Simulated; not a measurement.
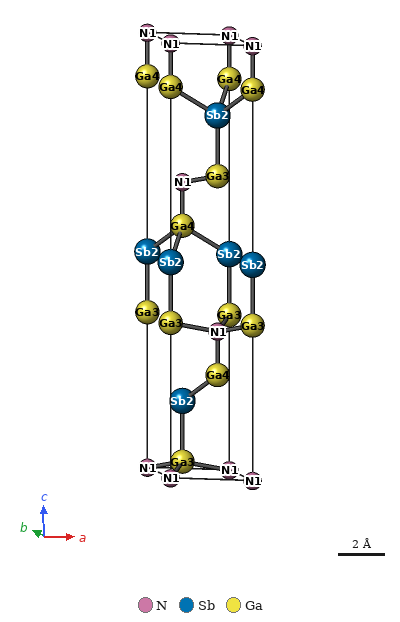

The structure as given in the input (ball-and-stick view of the cell 3 times as large as that of the calculation, set on its symmetry axes, seen slightly off an axis; atoms are numbered from 1 in the order of the input).

**Ga$_{2}$SbN: Wannier-function calculation**

System: Ga$_{2}$SbN (4 atoms in the cell).
Method: maximally localised Wannier functions of r2SCAN bands, plane waves, PAW, no spin polarisation.

The structure was built on a prototype by a generator; it need not be a known phase. The geometry comes from this level: r2SCAN. It belongs to a series of runs on one base structure; here: anion p. Figures and captions count atoms from 1; the log counts them from 0 in places.

Output:
```
basis.fft_grid_basis auto: the FFT boxes are laid along the combinations [[1, -1, 0], [0, 1, 0], [0, -1, 1]] of the cell's own vectors, 3.724, 6.796 and 3.724 Å long. The dense box has 30×50×30 points. Along the cell's own vectors, as sized, it would have 50×50×50, 2.78 times as many. Of the 6 symmetry operations that the crystal satisfies within crystal.symmetry.tolerance (time reversal apart; of a slab, those that keep its plane) the dense box along the cell's own vectors carries 6, and the one as laid loses 4 of those. basis.fft_grid_basis: typed keeps the cell's own vectors: state it where this run's energies or levels are differenced outside the engine with another run's, or held beside a run that keeps those vectors. Those combinations have planes normal to reciprocal vector 3, as the cell's own vectors have. Each planar average written beside output.write_density, output.write_potential has a row for each plane of the box: 30. The volumetric files lie along those combinations, not along the cell's own vectors: a cube or XSF file states them, and fields.json those of NumPy files.
scf.n_extra_bands = 6 over 23 filled bands (N_el = 46.0): the run solves 29 bands
Engine: dft, aarch64-unknown-linux-gnu
Pseudopotentials: kind: paw
Pseudopotential: N, paw, valence charge 5, recommended cutoff 500 eV (meta_gga), N.paw
Pseudopotential: Sb, paw, valence charge 15, recommended cutoff 500 eV (meta_gga), Sb.paw
Pseudopotential: Ga, paw, valence charge 13, recommended cutoff 500 eV (meta_gga), Ga.paw
Functional definition: r2SCAN
  parameter k0 = 0.174
  parameter k1 = 0.065
  parameter a1 = 4.9479
  exchange = r2scan_x(k0 = k0, k1 = k1, a1 = a1)
  correlation = r2scan_c
Crystal: 4 atoms, lattice volume = 77.410 Å³
Basis set: ecut = 500 eV, 1967 PW (Γ), FFT grids on a1−a2, a2, −a2+a3, exchange–correlation on 120×200×120 points (64 copies of the dense FFT grid, shifted against one another)
Bands: 29, of which v1, the nominal top of the filled ones, is band 23 counted from 1 (22 counted from 0)
Symmetry: 6 space group operations
Space group: R3m (ITA 160), of the structure as read, at distance tolerance 4.3e-5 Å
k-points: 32 of 216 (time reversal used)
Non-local potential: N, projectors of the file, l = 0: 2, l = 1: 2, l = 2: 1
Non-local potential: Sb, projectors of the file, l = 0: 2, l = 1: 2, l = 2: 2, l = 3: 2
Non-local potential: Ga, projectors of the file, l = 0: 2, l = 1: 2, l = 2: 3, l = 3: 1
PAW form: soft (Blöchl's): semilocal exchange-correlation on the pseudo side does not see the compensation charge
PAW frozen core: N, regenerated for the run's functional (the file was generated under x = pbe(κ = 0.804, μ = 0.2195149727645171), c = pbe(β = 0.06672455060314922))
PAW frozen core: Sb, regenerated for the run's functional (the file was generated under x = pbe(κ = 0.804, μ = 0.2195149727645171), c = pbe(β = 0.06672455060314922))
PAW frozen core: Ga, regenerated for the run's functional (the file was generated under x = pbe(κ = 0.804, μ = 0.2195149727645171), c = pbe(β = 0.06672455060314922))
PAW one-centre angular grid: N, 302 points (default); XC on 160 Gauss nodes
PAW one-centre angular grid: Sb, 590 points (default); XC on 160 Gauss nodes
PAW one-centre angular grid: Ga, 590 points (default); XC on 160 Gauss nodes
Initial density: superposition of atomic densities (neutral atoms: chi_scale 0, normalization atom), corrected by the library's trained network
Initial wavefunctions: pseudopotential atomic-orbital guess
Functional: x = r2scan, c = r2scan; τ floored in thin density (d = 2e-4 eV/Å³)
SCF iter   1: F=—  HF=-14463.814703 eV  |F-HF|=—  |Δ(HF+E_count)|=         —  Δρ=9.11e-3  dr2=3.61e-2  dr2_τ=3.53e-2  ethr=1.77e-3  ⟨swp⟩=6.5  Hψ=4508  notcnv=0
preconditioner: auto → LDOS  [metal: Δε(μ)=0.028 eV  Ē_g=15.808 eV  σ=0.020 eV  W_gap=0.33  n_scr=22 (ndim 8)  ℏωp=25.3 eV  f_vac=0.025  D(μ)=1.99/eV (n_scr^D=16)  β→1.0]
SCF iter   2: F=—  HF=-14463.870495 eV  |F-HF|=—  |Δ(HF+E_count)|=   5.58e-2  Δρ=7.10e-3  dr2=3.04e-2  dr2_τ=8.94e-4  ethr=7.84e-5  ⟨swp⟩=3.0  Hψ=2108  notcnv=0  defer=40
SCF iter   3: F=—  HF=-14463.842453 eV  |F-HF|=—  |Δ(HF+E_count)|=   2.80e-2  Δρ=1.45e-3  dr2=8.87e-4  dr2_τ=1.24e-5  ethr=6.62e-5  ⟨swp⟩=2.2  Hψ=1627  notcnv=0  defer=40
SCF iter   4: F=—  HF=-14463.842019 eV  |F-HF|=—  |Δ(HF+E_count)|=   4.34e-4  Δρ=3.45e-4  dr2=1.11e-4  dr2_τ=1.97e-5  ethr=1.93e-6  ⟨swp⟩=2.0  Hψ=1618  notcnv=0  defer=40
SCF iter   5: F=—  HF=-14463.841997 eV  |F-HF|=—  |Δ(HF+E_count)|=   2.17e-5  Δρ=1.10e-4  dr2=1.48e-5  dr2_τ=1.98e-7  ethr=2.42e-7  ⟨swp⟩=2.0  Hψ=1622  notcnv=0  defer=40
SCF iter   6: F=—  HF=-14463.842003 eV  |F-HF|=—  |Δ(HF+E_count)|=   6.20e-6  Δρ=7.54e-5  dr2=3.77e-6  dr2_τ=8.44e-8  ethr=3.22e-8  ⟨swp⟩=2.0  Hψ=1464  notcnv=0  defer=40
SCF iter   7: F=—  HF=-14463.842001 eV  |F-HF|=—  |Δ(HF+E_count)|=   2.03e-6  Δρ=2.08e-5  dr2=5.40e-7  dr2_τ=7.91e-9  ethr=8.19e-9  ⟨swp⟩=2.0  Hψ=1463  notcnv=0  defer=40
SCF iter   8: F=-14463.842001 eV  HF=-14463.842001 eV  |F-HF|=4.46e-9  |Δ(HF+E_count)|=   3.39e-8  Δρ=7.39e-6  dr2=3.95e-8  dr2_τ=7.77e-10  ethr=2.17e-10  ⟨swp⟩=8.0  Hψ=3373  notcnv=0
SCF 1 converged in 8 iterations: F = -14463.842001 eV  dr2 = 3.95e-8
  greatest PAW one-centre occupation: 0.995 electrons in one spin orbital (limit 2), on the Ga atom at site 2 (counted from 0), in its partial waves of l = 2
NSCF: frozen V_eff on 73 k-points
NSCF: frozen V_eff on 34 k-points
the Wannier pass solved 34 of the 216 points of its mesh, and has the states at the others by symmetry: states obtained by the crystal's operations at points that were solved too leave a residual of 3.66e-13 eV (read by the count's bands and the next), within 5.56e-6 eV
SCF converged after 8 iterations
Free energy (F): -14463.842001 eV
Harris-Foulkes:  -14463.842001 eV  (|F-HF|=4.46e-9)
Internal energy: -14463.838949 eV  (E = F + TS)
E sigma→0 (E₀):  -14463.840475 eV
Entropy (-TS):   -0.003052 eV (-0.763 meV/atom)
Fermi energy:    9.637426 eV
--- Per-component energies (eV) ---
  E_band       = -290.052926
  E_kinetic    = 563.748299
  E_local      = -5810.549519  (includes V_loc(G=0)·N_el)
  E_nonlocal   = 1265.109134
  E_hartree    = 2679.245970
  E_xc         = -310.089473
  E_vxc        = -304.239209  (∫ρ·V_xc dr)
  E_paw        = -8740.722729  (= ΣΔE_a)
  E_vpaw       = -1380.702974  (= ΣTr[D̂ρ^β])
  E_aug_tail   = -0.000061  (compensation charges beyond the density's cutoff)
  E_vtau       = 18.087900  (kinetic-family band-sum trace: ∫τ·v_τ [+ j·A + Jᵃ·Aᵃ] dr)
  E_ewald      = -4109.750901
  E_core_change = -0.829667  (= ΣΔE_core)
  E_smearing   = -0.003052  (= −TS)
  E_closure    = -0.000000  (closes the sum)
  Σ components = -14463.842001   (vs F -14463.842001, Δ=0.00e0)
--- Band table (eV; the first three rows and the last of 32) ---
  k-point 0: bands = ["-20.4348", "-20.4348", "-20.4086", "-20.3910", "-20.3910", "-7.7159", "-6.7609", "-6.7609", "-6.7460", "-6.7059", "-6.7059", "-6.4566", "-6.4566", "-6.3444", "-6.3444", "-5.8738", "-2.9843", "1.5143", "6.2768", "6.2768", "6.9721", "7.4090", "10.5913", "10.5913", "13.3590", "14.2415", "14.2415", "14.4236", "15.0911"]
  k-point 1: bands = ["-20.4363", "-20.4299", "-20.4045", "-20.3927", "-20.3888", "-7.6855", "-6.7981", "-6.7550", "-6.7161", "-6.6967", "-6.6637", "-6.4745", "-6.4459", "-6.3597", "-6.3473", "-5.7397", "-2.6322", "1.8023", "4.6624", "6.0250", "7.0888", "7.7913", "8.9195", "9.6923", "12.7309", "13.6631", "14.2921", "14.9460", "16.0592"]
  k-point 2: bands = ["-20.4401", "-20.4226", "-20.4020", "-20.3898", "-20.3819", "-7.6434", "-6.8029", "-6.7492", "-6.7256", "-6.6718", "-6.5829", "-6.5130", "-6.4249", "-6.3832", "-6.3526", "-5.4004", "-1.6716", "2.1320", "3.5785", "4.8200", "5.5814", "6.3193", "8.5724", "10.2082", "11.7461", "12.9030", "13.7437", "15.4212", "16.1790"]
  k-point 31: bands = ["-20.4348", "-20.4348", "-20.4086", "-20.3910", "-20.3910", "-7.7056", "-6.7591", "-6.7591", "-6.7228", "-6.7052", "-6.7052", "-6.4586", "-6.4586", "-6.3450", "-6.3450", "-5.8258", "-3.3668", "3.4322", "4.0107", "6.2985", "6.2985", "8.8375", "10.4092", "10.4092", "12.2439", "14.2550", "14.4486", "14.4486", "15.6804"]
Wannier search: line search 1 of at most 3000: gauge-dependent spread (as the search counts it) 0.4664611 Å², largest recent change 1.1e-1 Å² and fall left 1.6e-4 Å² against conv_tol 1.0e-8 Å², 0 stops escaped
```

File rho_z.tsv:
```
# z_ang	rho[e/angstrom^3]
# format = dft-planar-average/11
# lattice	1.861828256	1.074927045	6.446582563
# lattice	-1.861828256	1.074927045	6.446582563
# lattice	0.000000000	-2.149854089	6.446582563
# sites	4
# site	7	0.000000000	-0.000000000	0.023941530
# site	51	0.000000000	-0.000000000	9.749242246
# site	31	0.000000000	-0.000000000	12.448167625
# site	31	0.000000000	-0.000000000	1.953333208
0.000000	5.608116e-1
0.226520	7.227899e-1
0.453041	8.762258e-1
0.679561	9.311834e-1
0.906081	8.415376e-1
1.132601	6.573215e-1
1.359122	4.741898e-1
1.585642	3.514049e-1
1.812162	2.939557e-1
2.038683	2.854363e-1
2.265203	3.151064e-1
2.491723	3.809391e-1
2.718244	4.793740e-1
2.944764	5.960916e-1
3.171284	7.080978e-1
3.397804	7.993137e-1
3.624325	8.758609e-1
3.850845	9.557072e-1
4.077365	1.028855e0
4.303886	1.038442e0
4.530406	9.334279e-1
4.756926	7.376547e-1
4.983446	5.345340e-1
5.209967	3.900372e-1
5.436487	3.162363e-1
5.663007	2.940301e-1
5.889528	3.025379e-1
6.116048	3.294142e-1
6.342568	3.727779e-1
6.569089	4.437636e-1
```

File v_z.tsv:
```
# z_ang	v_es[eV]	v_tot[eV]
# format = dft-planar-average/11
# xc	r2scan
# density_cutoff_ev	2000
# datasets	N=:simpson_from_first_knot:soft:shift=0	Sb=:simpson_from_first_knot:soft:shift=0	Ga=:simpson_from_first_knot:soft:shift=0
# lattice	1.861828256	1.074927045	6.446582563
# lattice	-1.861828256	1.074927045	6.446582563
# lattice	0.000000000	-2.149854089	6.446582563
# sites	4
# site	7	0.000000000	-0.000000000	0.023941530
# site	51	0.000000000	-0.000000000	9.749242246
# site	31	0.000000000	-0.000000000	12.448167625
# site	31	0.000000000	-0.000000000	1.953333208
0.000000	5.169236e0	-4.982566e0
0.226520	5.236204e0	-4.904306e0
0.453041	5.485614e0	-4.661049e0
0.679561	5.866603e0	-4.278716e0
0.906081	6.282388e0	-3.803857e0
1.132601	6.607306e0	-3.397547e0
1.359122	6.734094e0	-3.187600e0
1.585642	6.624526e0	-3.224790e0
1.812162	6.346910e0	-3.474459e0
2.038683	6.041265e0	-3.804015e0
2.265203	5.751839e0	-4.171951e0
2.491723	5.421044e0	-4.628275e0
2.718244	5.014907e0	-5.195217e0
2.944764	4.567545e0	-5.816138e0
3.171284	4.166552e0	-6.359860e0
3.397804	3.872531e0	-6.768246e0
3.624325	3.703227e0	-7.013627e0
3.850845	3.664409e0	-7.054997e0
4.077365	3.758885e0	-6.924253e0
4.303886	3.984644e0	-6.630685e0
4.530406	4.335242e0	-6.175758e0
4.756926	4.793989e0	-5.643521e0
4.983446	5.335228e0	-5.053141e0
5.209967	5.875949e0	-4.445444e0
5.436487	6.239639e0	-4.031577e0
5.663007	6.314654e0	-3.945270e0
5.889528	6.143195e0	-4.133316e0
6.116048	5.847135e0	-4.419825e0
6.342568	5.537915e0	-4.661524e0
6.569089	5.288049e0	-4.866996e0
```

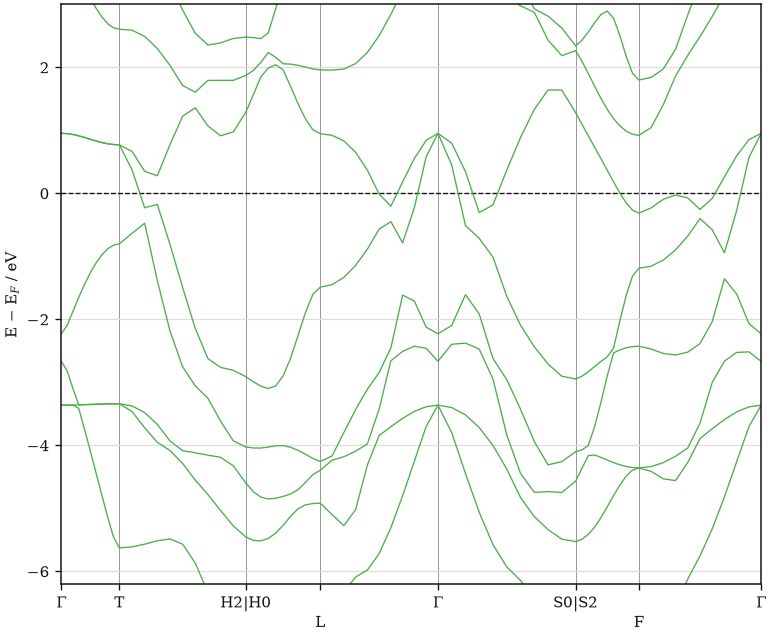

Band structure along Γ–T–H2|H0–L–Γ–S0|S2–F–Γ, with energies from the Fermi level. Bands cross the Fermi level: a metal at this level of theory.

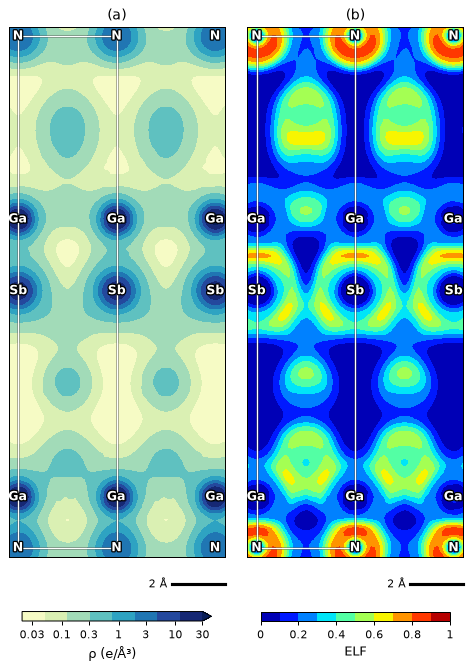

(a) valence pseudo-density; (b) ELF on the (010) plane of the conventional cell. Atoms in the plane: N, Sb and Ga. Ga–N (1.93 Å): the density is about 0.79 e/Å³ at the midpoint; the ELF is about 0.50 at the midpoint. Ga–Sb (2.70 Å): the density is about 0.39 e/Å³ at the midpoint; the ELF peaks at about 0.75 between the atoms, which marks localised, shared-pair bonding. Away from the nuclei the density in this plane falls to 0.02 e/Å³ at its lowest. In a PAW calculation such maps are meaningful between the atoms, not at the nuclei.

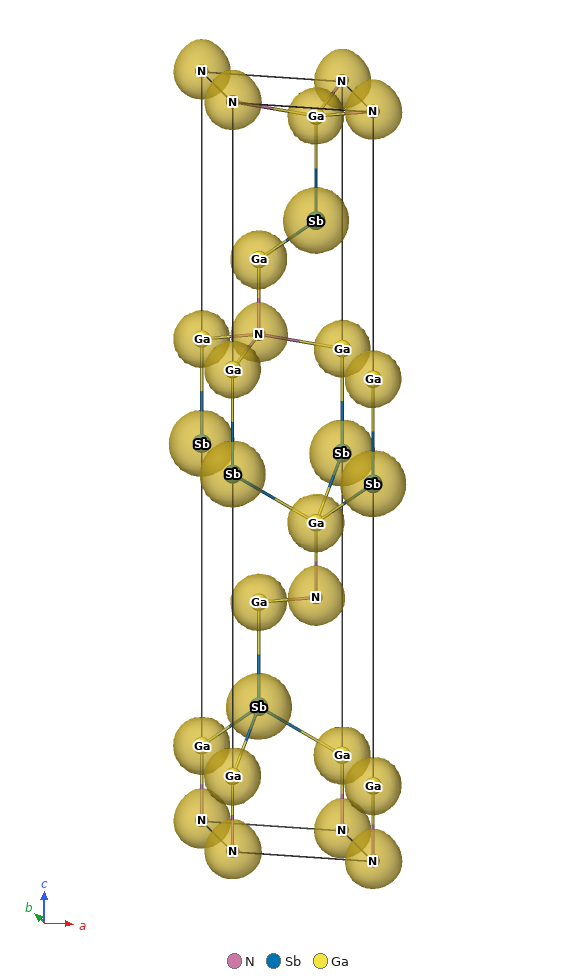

Isosurface of the valence electron density at 1 e/Å³ (yellow), seen slightly off an axis. Sticks mark near contacts. The outline is the cell set on symmetry axes. At this value the density breaks into separate islands; it holds about 65 % of the electrons treated as valence (semicore included). It is pinched off along the Ga–N (1.93 Å), Ga–Sb (2.54 Å), Ga–N (2.20 Å) and Ga–Sb (2.70 Å) contacts. On the grid the lowest density along these lines, outside the cores, is 0.76 e/Å³ (Ga–N, 1.93 Å), 0.46 e/Å³ (Ga–Sb, 2.54 Å), 0.45 e/Å³ (Ga–N, 2.20 Å) and 0.37 e/Å³ (Ga–Sb, 2.70 Å).

This output came from the following input.

Input:
```yaml
crystal:
  lattice:
    - [1.8618282558, 1.0749270447, 6.4465825626]
    - [-1.8618282558, 1.0749270447, 6.4465825626]
    - [0.0, -2.1498540894, 6.4465825625]
  atoms:
    - { symbol: "N", position: [0.0012379443, 0.0012379443, 0.0012379443] }
    - { symbol: Sb, position: [0.5041039006, 0.5041039006, 0.5041039006] }
    - { symbol: Ga, position: [0.6436571886, 0.6436571886, 0.6436571886] }
    - { symbol: Ga, position: [0.1010009665, 0.1010009665, 0.1010009665] }
kpoints:
  mp_grid: { grid: [6, 6, 6] }
  band_path:
    path:
      - [[0.0, 0.0, 0.0], [-0.5, -0.5, -0.5], [-0.5, -0.1852023082064, -0.8147976917936]]
      - [[-0.1852023082064, 0.1852023082064, -0.5], [-1.190006106306e-16, -1.543401070913e-16, -0.5], [0.0, 0.0, 0.0], [-2.000601033062e-16, 0.3426011541032, -0.3426011541032]]
      - [[-0.3426011541032, -1.397006240243e-16, -0.6573988458968], [-0.5, -5.792603278781e-17, -0.5], [0.0, 0.0, 0.0]]
    npoints: 10
hamiltonian:
  xc: r2scan
scf:
  occupations: { method: fermi_dirac, width: 0.02 }
  n_extra_bands: 6
output:
  forces: false
  stress: false
  eigenvalues: true
  wannier:
    kmesh: [6, 6, 6]
    projections: [{ species: "N", l: p, shell: 2 }]
    minimise: true
    write_hr: true
    conv_tol: 1.0e-08
    max_iter: 3000
  write_density: true
  write_potential: true
  elf: true
  volumetric_format: npy
```

File wannier.win:
```
! dft wannier90 interface
! projections by site (counted from 0) and shell: 0 2P
! states of the run's bands (counted from 1): combinations of 18-22
! their least projectability: 0.5700
num_bands = 3
num_wann  = 3
num_iter  = 2000
conv_tol = 1e-8
conv_window = 5
guiding_centres = true
write_hr = true

begin unit_cell_cart
Ang
       1.8618282558251307       1.0749270445855372        6.446582562583333
      -1.8618282558251307       1.0749270445855372        6.446582562583333
                      0.0       -2.149854089470935        6.446582562533333
end unit_cell_cart

begin atoms_frac
N               0.0012379443             0.0012379443             0.0012379443
Sb              0.5041039006             0.5041039006             0.5041039006
Ga              0.6436571886             0.6436571886             0.6436571886
Ga              0.1010009665             0.1010009665             0.1010009665
end atoms_frac

mp_grid = 6 6 6
```

Launched with:
```bash
dft run input.yaml --threads 4 --pin off --max-ram 3686MiB --backend cpu --events-out ev --progress --plain --runs-dir out
```

Results in brief:

| quantity | value |
| --- | --- |
| outcome | converged |
| space group (tolerance 0.01 Å) | R3m (160) |
| electrons treated | 46 |
| free energy | −14463.8420 eV |
| total spread of the Wannier functions | 14.203 Å² |
| Fermi energy | 9.637 eV |
| band gap | none (metallic) |
| hardware | 4 threads of Arm Neoverse V1, 24 GiB of memory available, shared host |
| wall time | 11 s (CPU time 43 s) |
| peak memory | 0.65 GiB |
